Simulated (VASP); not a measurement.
# InSb (F-43m): a series in a change of volume

Strain engineering needs slopes: what does a change of volume do to the lattice and the band edges of InSb?

Main program and level: VASP 6.6.1; PBEsol; plane waves and PAW (In_d, Sb), in the first sound run; inputs show where later runs differ.

**1. The starting structure**

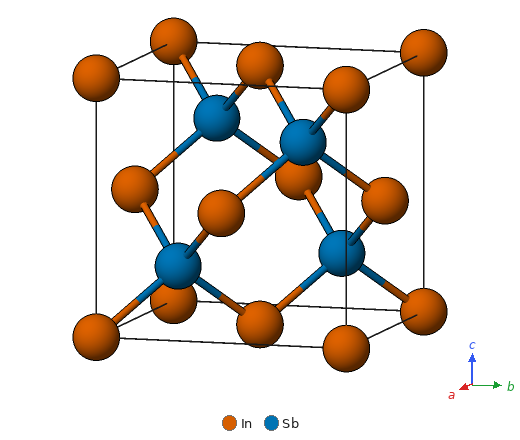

The cell as given, slightly off an axis (indium orange, antimony blue). This picture shows the conventional cell, with its axes. Bonds to atoms that aren't drawn are left out. Some periodic images of atoms are drawn too.

**2. Relax the crystal, PBEsol**

The series starts from the cell that this level prefers, so that zero strain is near zero stress.

This step took 2 runs in a row; the last is shown.

Level: PBEsol; plane waves and PAW (In_d, Sb).

Contents of INCAR:

```
SYSTEM = InSb
PREC = Accurate
ENCUT = 450
EDIFF = 1E-07
NELM = 120
ISMEAR = 0
SIGMA = 0.02
LREAL = .FALSE.
ALGO = Normal
GGA = PS
NBANDS = 15
LASPH = .TRUE.
LORBIT = 11
LWAVE = .FALSE.
LCHARG = .FALSE.
KPAR = 24
IBRION = 2
NSW = 40
ISIF = 3
EDIFFG = -0.005
POTIM = 0.4
```

Contents of POSCAR:

```
InSb
1.0
    0.0000000000      3.2608859947      3.2608859947
    3.2608859947      0.0000000000      3.2608859947
    3.2608859947      3.2608859947      0.0000000000
In Sb
1 1
Direct
    0.0000000000      0.0000000000      0.0000000000
    0.2500000000      0.2500000000      0.2500000000
```

Contents of KPOINTS:

```
Automatic mesh
0
Gamma
8 8 8
0 0 0
```

Potentials, in the order of the species: In_d and Sb (PBE family, release 64).

On the command line:

```bash
$ mpirun -np 24 vasp_std
```

Log:

```text
[banner, memory and clock lines left out]
running   24 mpi-ranks, on    1 nodes
[...]
|                                                                             |
|           W    W    AA    RRRRR   N    N  II  N    N   GGGG   !!!           |
|           W    W   A  A   R    R  NN   N  II  NN   N  G    G  !!!           |
|           W    W  A    A  R    R  N N  N  II  N N  N  G       !!!           |
|           W WW W  AAAAAA  RRRRR   N  N N  II  N  N N  G  GGG   !            |
|           WW  WW  A    A  R   R   N   NN  II  N   NN  G    G                |
|           W    W  A    A  R    R  N    N  II  N    N   GGGG   !!!           |
|                                                                             |
|     For optimal performance we recommend to set                             |
|       NCORE = 2 up to number-of-cores-per-socket                            |
|     NCORE specifies how many cores store one orbital (NPAR=cpu/NCORE).      |
|     This setting can greatly improve the performance of VASP for DFT.       |
[...]
|     You enforced a specific xc type in the INCAR file but a different       |
|     [... a line on the potential file left out ...]
|     I HOPE YOU KNOW WHAT YOU ARE DOING!                                     |
|                                                                             |

 LDA part: xc-table for (Slater+PW92), standard interpolation
 POSCAR, INCAR and KPOINTS ok, starting setup
[...]
entering main loop
       N       E                     dE             d eps       ncg     rms          rms(c)
DAV:   1     0.109302008063E+03    0.10930E+03   -0.73916E+03   870   0.106E+03
DAV:   2    -0.525982123723E+00   -0.10983E+03   -0.10683E+03   919   0.277E+02
DAV:   3    -0.763874222150E+01   -0.71128E+01   -0.70817E+01  1108   0.755E+01
DAV:   4    -0.782722606800E+01   -0.18848E+00   -0.18838E+00  1080   0.143E+01
[...]
DAV:  11    -0.769585218258E+01   -0.21065E-04   -0.36290E-05   975   0.516E-02    0.226E-02
DAV:  12    -0.769585279660E+01   -0.61402E-06   -0.13049E-06  1070   0.963E-03    0.597E-03
DAV:  13    -0.769585275077E+01    0.45829E-07   -0.60730E-07  1024   0.604E-03
   1 F= -.76958528E+01 E0= -.76958226E+01  d E =-.769585E+01
[...]
reached required accuracy - stopping structural energy minimisation
```

Elapsed: 5.6 s, on 24 MPI ranks of Intel Xeon Platinum 8488C (Sapphire Rapids), shared host; peak memory 4.8 GiB; 89 s of CPU time.

The logs omit lines about the potential files and the build; timing stands in the text.

Parts of OUTCAR (step 2):

```text
  Total       -0.0015933     -0.0015933     -0.0015933      0.0000000      0.0000000     -0.0000000
  in kB       -0.0368111     -0.0368111     -0.0368111      0.0000000      0.0000000     -0.0000000
  external PRESSURE =      -0.0368111 kB  Pullay stress =       0.0000000 kB

 POSITION                                       TOTAL-FORCE (eV/Angst)
 -----------------------------------------------------------------------------------
      0.00000      0.00000      0.00000         0.000000      0.000000      0.000000
      1.63044      1.63044      1.63044        -0.000000     -0.000000     -0.000000
 -----------------------------------------------------------------------------------
    total drift:                               -0.000000     -0.000000     -0.000000

  FREE ENERGIE OF THE ION-ELECTRON SYSTEM (eV)
  ---------------------------------------------------
  free  energy   TOTEN  =        -7.6958527508 eV

  energy  without entropy=       -7.6957924921  energy(sigma->0) =       -7.69582262

 reached required accuracy - stopping structural energy minimisation

[... 3 further parts left out ...]
[key lines of the parts left out:]
E-fermi :   4.7638
```

This run gave:

```
energy(sigma→0) of the program : -7.6958 eV
stress, compression positive   : xx, yy, zz 0.00, 0.00, 0.00 GPa
volume                         : 69.348 Å³
ionic steps                    : 1
```

**3. Relax at fixed volume, PBEsol**

One member in full: the volume is scaled by 0.96, and the cell is held.

Level: PBEsol; plane waves and PAW (In_d, Sb).

Edit INCAR of step 2 so:

```diff
@@ -15,7 +15,8 @@
 LCHARG = .FALSE.
-KPAR = 24
+KPAR = 6
 IBRION = 2
 NSW = 40
-ISIF = 3
-EDIFFG = -0.005
+ISIF = 2
+EDIFFG = -0.004
 POTIM = 0.4
+MAXMIX = 40
```

Contents of POSCAR:

```
InSb
1.0
    0.0000000000      3.2168145653      3.2168145653
    3.2168145653      0.0000000000      3.2168145653
    3.2168145653      3.2168145653      0.0000000000
In Sb
1 1
Direct
    0.0000000000      0.0000000000      0.0000000000
    0.2500000000      0.2500000000      0.2500000000
```

KPOINTS is that of step 2.

On the command line:

```bash
$ mpirun -np 6 vasp_std
```

Log:

```text
[banner, memory and clock lines left out]
running    6 mpi-ranks, on    1 nodes
[...]
[... a notice as in an earlier step ...]

 [... a notice as in an earlier step ...]

 LDA part: xc-table for (Slater+PW92), standard interpolation
 POSCAR, INCAR and KPOINTS ok, starting setup
[...]
entering main loop
       N       E                     dE             d eps       ncg     rms          rms(c)
DAV:   1     0.104099766357E+03    0.10410E+03   -0.73930E+03   870   0.107E+03
DAV:   2    -0.139941263487E+01   -0.10550E+03   -0.10245E+03   947   0.268E+02
DAV:   3    -0.765327034776E+01   -0.62539E+01   -0.62345E+01  1094   0.712E+01
DAV:   4    -0.782256427992E+01   -0.16929E+00   -0.16926E+00  1088   0.138E+01
[...]
DAV:  12    -0.767971631841E+01   -0.68394E-06   -0.11658E-06  1081   0.630E-03    0.529E-03
DAV:  13    -0.767971612705E+01    0.19136E-06   -0.41238E-07  1024   0.444E-03    0.258E-03
DAV:  14    -0.767971613274E+01   -0.56912E-08   -0.19576E-08   869   0.153E-03
   1 F= -.76797161E+01 E0= -.76796860E+01  d E =-.767972E+01
[...]
reached required accuracy - stopping structural energy minimisation
```

Elapsed: 8 s, on 6 MPI ranks; peak memory 1.1 GiB.

From OUTCAR (step 3):

```text
  Total        0.8031702      0.8031702      0.8031702     -0.0000000      0.0000000     -0.0000000
  in kB       19.3290308     19.3290308     19.3290308     -0.0000000      0.0000000     -0.0000000
  external PRESSURE =      19.3290308 kB  Pullay stress =       0.0000000 kB

 POSITION                                       TOTAL-FORCE (eV/Angst)
 -----------------------------------------------------------------------------------
      0.00000      0.00000      0.00000         0.000000      0.000000      0.000000
      1.60841      1.60841      1.60841        -0.000000     -0.000000     -0.000000
 -----------------------------------------------------------------------------------
    total drift:                               -0.000000     -0.000000      0.000000

  FREE ENERGIE OF THE ION-ELECTRON SYSTEM (eV)
  ---------------------------------------------------
  free  energy   TOTEN  =        -7.6797161327 eV

  energy  without entropy=       -7.6796558740  energy(sigma->0) =       -7.67968600

[... 2 parts as in an earlier step ...]

[... 2 further parts left out ...]
[key lines of the parts left out:]
E-fermi :   5.1959
```

This run gave:

* energy(sigma→0) of the program: -7.6797 eV
* stress, compression positive: xx, yy, zz 1.93, 1.93, 1.93 GPa
* ionic steps: 1

**4. Band edges, HSE06 with spin-orbit coupling**

Short lines in KPOINTS_OPT sample the zone centre along and across the axis, for masses, and the other valleys.

Level: HSE06, spin-orbit coupling; plane waves and PAW (In_d, Sb).

Contents of INCAR:

```
SYSTEM = InSb
PREC = Accurate
ENCUT = 450
EDIFF = 1E-06
NELM = 100
ISMEAR = 0
SIGMA = 0.02
LREAL = .FALSE.
ALGO = Normal
LHFCALC = .TRUE.
AEXX = 0.25
GGA = PE
HFSCREEN = 0.2
LASPH = .TRUE.
LNONCOLLINEAR = .TRUE.
MAGMOM = 0 0 0 0 0 0
NBANDS = 28
GGA_COMPAT = .FALSE.
LSORBIT = .TRUE.
PRECFOCK = Fast
LWAVE = .FALSE.
LCHARG = .FALSE.
KPAR = 6
```

POSCAR is that of step 3.

Contents of KPOINTS:

```
Automatic mesh
0
Gamma
4 4 4
0 0 0
```

Contents of KPOINTS_OPT:

```
Line mode
6
Line-mode
Reciprocal
  0.00000000   0.00000000   0.00000000
  0.02559860   0.02559860  -0.00000000

  0.00000000   0.00000000   0.00000000
  0.00000000  -0.02559860  -0.02559860

  0.31000000   0.31000000   0.00000000
  0.50000000   0.50000000   0.00000000

  0.00000000   0.31000000   0.31000000
  0.00000000   0.50000000   0.50000000

  0.45000000   0.45000000   0.45000000
  0.50000000   0.50000000   0.50000000

  0.45000000   0.00000000   0.00000000
  0.50000000   0.00000000   0.00000000

  0.42500000   0.42500000   0.00000000
  0.42500000   0.45059860   0.02559860

  0.50000000   0.50000000   0.50000000
  0.48189906   0.51810094   0.50000000
```

On the command line:

```bash
$ mpirun -np 6 vasp_ncl
```

Log:

```text
[banner, memory and clock lines left out]
running    6 mpi-ranks, on    1 nodes
[...]
[... a notice as in an earlier step ...]

 LDA part: xc-table for (Slater+PW92), standard interpolation
 found WAVECAR, reading the header
 POSCAR, INCAR and KPOINTS ok, starting setup
[...]
reading WAVECAR
 the WAVECAR file was read successfully
 initial charge from wavefunction
 entering main loop
       N       E                     dE             d eps       ncg     rms          rms(c)
DAV:   1    -0.842064445706E+01   -0.84206E+01   -0.22485E+00   752   0.145E+01    0.191E+01
DAV:   2    -0.844086179512E+01   -0.20217E-01   -0.69228E-02   660   0.242E+00    0.124E+01
DAV:   3    -0.843964844981E+01    0.12133E-02   -0.68615E-03   804   0.106E+00    0.797E+00
DAV:   4    -0.843907252963E+01    0.57592E-03   -0.49891E-04   724   0.310E-01    0.481E+00
[...]
DAV:  13    -0.843903515090E+01   -0.19494E-05   -0.10033E-07   328   0.317E-03    0.460E-02
DAV:  14    -0.843903623533E+01   -0.10844E-05   -0.52956E-08   280   0.233E-03    0.272E-02
DAV:  15    -0.843903701921E+01   -0.78389E-06   -0.29372E-08   280   0.175E-03
   1 F= -.84390370E+01 E0= -.84390370E+01  d E =-.558182E-27  mag=    -0.0000    -0.0000    -0.0000
 Start KPOINTS_OPT (optional k-point list driver)
k-point batch [1-10\48]
       N       E                     dE             ncg
DAV:   1     0.813949325604E+03    0.75841E+03      560
DAV:   2    -0.793881674401E+03   -0.16078E+04      580
DAV:   3    -0.976689346591E+03   -0.18281E+03      700
DAV:   4    -0.990718639435E+03   -0.14029E+02      628
DAV:   5    -0.991194628841E+03   -0.47599E+00      788
DAV:   6    -0.991204094073E+03   -0.94652E-02      728
DAV:   7    -0.991204339913E+03   -0.24584E-03      784
DAV:   8    -0.991204345814E+03   -0.59009E-05      664
DAV:   9    -0.991204345975E+03   -0.16059E-06      360
[...]
k-point batch [41-48\48]
       N       E                     dE             ncg
DAV:   1     0.144946076066E+04   -0.29890E+04      452
DAV:   2     0.182513234914E+03   -0.12669E+04      464
DAV:   3     0.497335305575E+02   -0.13278E+03      536
DAV:   4     0.436717248791E+02   -0.60618E+01      528
DAV:   5     0.433502835424E+02   -0.32144E+00      688
DAV:   6     0.433447084467E+02   -0.55751E-02      568
DAV:   7     0.433445022485E+02   -0.20620E-03      688
DAV:   8     0.433444980342E+02   -0.42142E-05      592
DAV:   9     0.433444979341E+02   -0.10013E-06      348
```

It took 27 min on 6 MPI ranks; peak memory 2.5 GiB; 2 h of CPU time.

OUTCAR, selected parts (step 4):

```text
  LATTYP: Found a face centered cubic cell.
 ALAT       =     6.4336291306

 Subroutine GETGRP returns: Found 24 space group operations
 (whereof 24 operations were pure point group operations)

The static configuration has the point symmetry T_d .

 Found     10 irreducible k-points:

   k-points           NKPTS =     10   k-points in BZ     NKDIM =     64   number of bands    NBANDS=     28

   dimension x,y,z NGX =    32 NGY =   32 NGZ =   32
   dimension x,y,z NGXF=    64 NGYF=   64 NGZF=   64

   ENCUT  =  450.0 eV  33.07 Ry    5.75 a.u.   7.87  7.87  7.87*2*pi/ulx,y,z

   NELECT =      18.0000    total number of electrons

  exchange ACFDT corr.  =         0.00000000  see jH, gK, PRB 81, 115126

 E-fermi :   5.3219

 k-point     1 :       0.0000    0.0000    0.0000
  band No.  band energies     occupation
    ...
     14       4.4344      1.00000
     15       5.1738      1.00000
     16       5.1738      1.00000
     17       5.1738      1.00000
     18       5.1738      1.00000
     19       5.6573      0.00000
     20       5.6573      0.00000
     21       8.3153      0.00000
     22       8.3153      0.00000
     23       8.7251      0.00000
    ...

 k-point     2 :       0.2500    0.0000    0.0000
  band No.  band energies     occupation
    ...
     14       1.0836      1.00000
     15       4.0329      1.00000
     16       4.0329      1.00000
     17       4.5004      1.00000
     18       4.5086      1.00000
     19       6.5431      0.00000
     20       6.5431      0.00000
     21       9.2636      0.00000
     22       9.2636      0.00000
     23       9.5059      0.00000
    ...

 POSITION                                       TOTAL-FORCE (eV/Angst)
 -----------------------------------------------------------------------------------
      0.00000      0.00000      0.00000         0.000000      0.000000      0.000000
      1.60841      1.60841      1.60841        -0.000000     -0.000000     -0.000000
 -----------------------------------------------------------------------------------
    total drift:                                0.000001      0.000000      0.000001

  FREE ENERGIE OF THE ION-ELECTRON SYSTEM (eV)
  ---------------------------------------------------
  free  energy   TOTEN  =        -8.4390370192 eV

  energy  without entropy=       -8.4390370192  energy(sigma->0) =       -8.43903702

 Spin-Orbit-Coupling matrix elements
 Ion:    1  E_soc:     -0.0698042
 Ion:    2  E_soc:     -0.1156759

[... 1 part as in an earlier step ...]

[... 7 further parts left out ...]
```

Numbers from this step:

- energy(sigma→0) of the program: -8.4390 eV

**5. The whole series**

Hybrid runs start from orbitals of a short PBEsol run, not shown.

The other members went through these steps as far as the tables show, with the same cutoff and, step by step, the same mesh; 20 runs are not shown. The session took 17 core hours (wall time by ranks) on a shared machine.

| volume over the relaxed volume | volume (Å³/atom) | pressure (GPa) | energy above the unstrained row (meV/atom) |
| --- | --- | --- | --- |
| 0.940 | 32.594 | 3.076 | 18.877 |
| 0.960 | 33.287 | 1.933 | 8.068 |
| 0.980 | 33.981 | 0.911 | 1.945 |
| 1 | 34.674 | -0.004 | 0.000 |
| 1.020 | 35.368 | -0.812 | 1.771 |
| 1.040 | 36.061 | -1.527 | 6.843 |
| 1.060 | 36.755 | -2.163 | 14.836 |

A cubic of the pressure in ln(V/V₀) through all rows has the slope −B at V₀: B = 43 GPa, and its curvature gives B′ = 4.9.

Band edges at HSE06 with spin-orbit coupling, counted from the valence-band top at Γ, spin-orbit pairs averaged, with one row partly withheld:

| volume over the relaxed volume | gap (eV) | conduction band at Γ (eV) | Δ or X valley along z (eV) | L valley along [111] (eV) | second valence level below the top (eV) | third valence level below the top (eV) |
| --- | --- | --- | --- | --- | --- | --- |
| 0.940 | 0.624 | 0.624 | 1.507 | 1.059 | 0.000 | 0.745 |
| 0.960 | 0.483 | 0.483 | 1.537 | 1.012 | 0.000 | 0.740 |
| 0.980 | 0.346 | 0.346 | 1.564 | 0.966 | 0.000 | 0.734 |
| 1 | ? | ? | 1.588 | 0.921 | 0.000 | 0.729 |
| 1.020 | 0.083 | 0.083 | 1.609 | 0.878 | 0.000 | 0.724 |

**6. Working out the slope**

The quantity to fit is the conduction level at Γ above the mean of the three top valence levels at HSE06 with spin-orbit coupling: 0.873, 0.730, 0.591, 0.324 eV in the rows shown.

A least-squares parabola through the 4 rows shown, with u the logarithm of the volume ratio: E = 0.9710 u² − 6.675 u + 0.4559 (eV), r.m.s. residual 1.6e-5 eV.

For the withheld row, u = 0, the fit gives 0.4559 eV.

**7. The withheld row**

The calculation gives 0.4558 eV, so the prediction is 0.0001 eV too high.

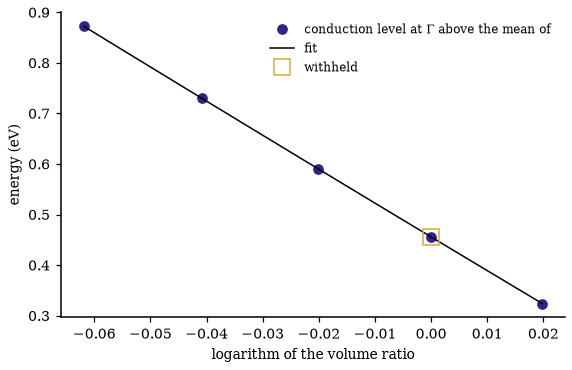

The rows, the fit and the withheld row.

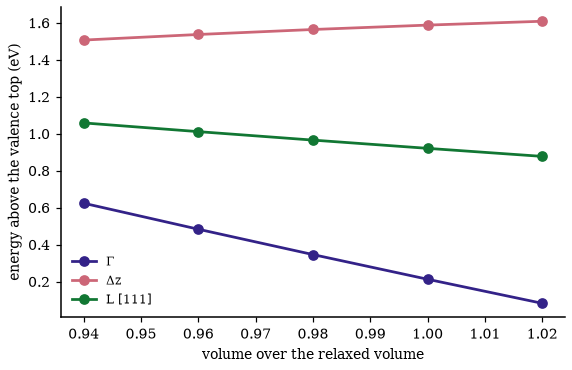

Conduction valleys at HSE06 with spin-orbit coupling.

**8. What came out**

| Property | Result |
| --- | --- |
| bulk modulus | 43 GPa |
| dE/d ln V of the conduction level at Γ above the mean of the three top valence levels, HSE06 with spin-orbit coupling | -6.68 eV |
| error of the predicted row | 0.1 meV |

In words: At HSE06 with spin-orbit coupling the lowest conduction valley is Γ throughout, and the gap runs between 0.08 and 0.62 eV. At HSE06 with spin-orbit coupling the gap falls under 0.05 eV in some or all rows, where bands may have changed order, so 2 rows at and beyond those points are left out of its table. The gap at PBEsol is under 0.05 eV in some or all rows and is left out; the elastic columns come from such cells and can be uneven. Hole masses are left out throughout, since the top bands are degenerate or cross in many series; of conduction masses, those of the Γ, L and (for Si and Ge under (001) strain) Δ valleys are kept where they change by under an eighth between rows. HSE06 ran on a coarser mesh than the semilocal levels. Δ or X levels are the lowest on their line, refined by a parabola unless they lie at X; the gap is read from all points sampled and can differ from the lowest valley by some meV, or by tens of meV where strain moves the valence top off Γ. Temperature, zero-point motion and excitons are left out.

[Lines on the potential files, build, host, timing and source positions are cut from VASP's logs without a mark.]

[Logs are printed without paths, hosts, clocks, repeated set-up lines and the standing remarks that a program may print on its own settings, such as how far it seeks lower states.]

[Hosts, paths, dates, database ids (printed as entryN), source tags and the programs' standing remarks are cut or masked in the printed files.]

[In band tables of VASP the shares of atoms and orbitals are scaled to a sum of 1 inside the atoms' spheres.]
